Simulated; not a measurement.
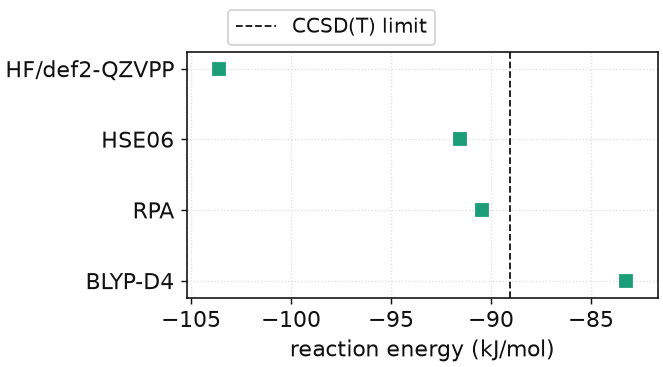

Electronic reaction energy of ZrHOCl₃ ([OH][Zr]([Cl])([Cl])[Cl]) + BICl₂ (ClB(Cl)I) → ZrICl₃ ([Cl][Zr]([Cl])([Cl])[I]) + BHOCl₂ (OB(Cl)Cl) (SMILES in brackets) at several levels (functionals in def2-TZVPP unless a basis is named), isolated molecules at PBE0-D4 triple-zeta geometries, minima by their frequencies, no zero-point or thermal terms. The line is frozen-core CCSD(T) at the basis limit (MP2 extrapolated from triple and quadruple zeta, plus CCSD(T) less MP2 in a smaller set). RPA holds a correlation term that converges slowly with the basis, so part of the distance to the limit is basis error. No dispersion term is added to HSE06. Core potentials past Kr.

Question: What do zero-point energy and temperature add?

Answer: Zero-point change 8.6 kJ/mol; at 298.15 K and 1 bar the CCSD(T) limit plus thermal terms gives an enthalpy of reaction of −82.4 and a free energy of −80.3 kJ/mol (harmonic PBE0-D4 modes, ideal gas).

Question: What range do the values span, the line included?

Answer: From −103.6 kJ/mol (HF/def2-QZVPP) to −83.3 kJ/mol (BLYP-D4).

Note: outer-core shells are correlated without core-valence functions, which makes the correlated values less sure; spin-orbit coupling is left out, and with I it can shift these values.
